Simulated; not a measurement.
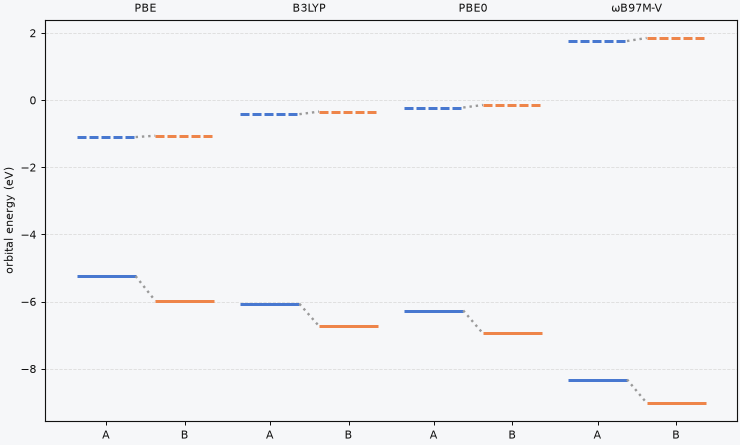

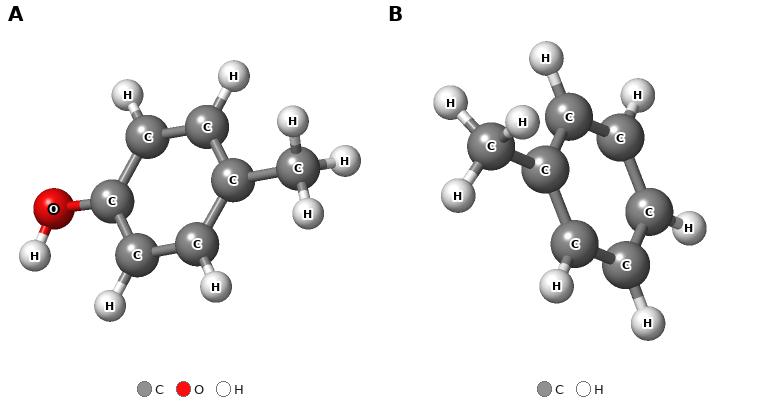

One change: A, C₇H₈O (SMILES Cc1ccc(O)cc1), becomes B, C₇H₈ (SMILES Cc1ccccc1). OH on C is replaced by H. HOMO (solid) and LUMO (dashed) computed in def2-TZVPP at PBE0-D4/def2-TZVP geometries, both minima by their frequencies, gas phase. Empty levels above zero depend strongly on the basis.

What does the change do to HOMO and LUMO?

PBE: the HOMO falls by 0.74 eV, the LUMO rises by 0.04 eV, and the separation goes from 4.14 to 4.92 eV. B3LYP: the HOMO falls by 0.67 eV, the LUMO rises by 0.08 eV, and the separation goes from 5.65 to 6.39 eV. PBE0: the HOMO falls by 0.68 eV, the LUMO rises by 0.07 eV, and the separation goes from 6.05 to 6.80 eV. ωB97M-V: the HOMO falls by 0.70 eV, the LUMO rises by 0.09 eV, and the separation goes from 10.08 to 10.87 eV.

Do the functionals agree on the effect?

They agree on the direction for both levels; the HOMO shift lies between −0.74 and −0.67 eV and the LUMO shift between 0.04 and 0.09 eV, while the separations themselves differ by up to 6.0 eV between functionals.
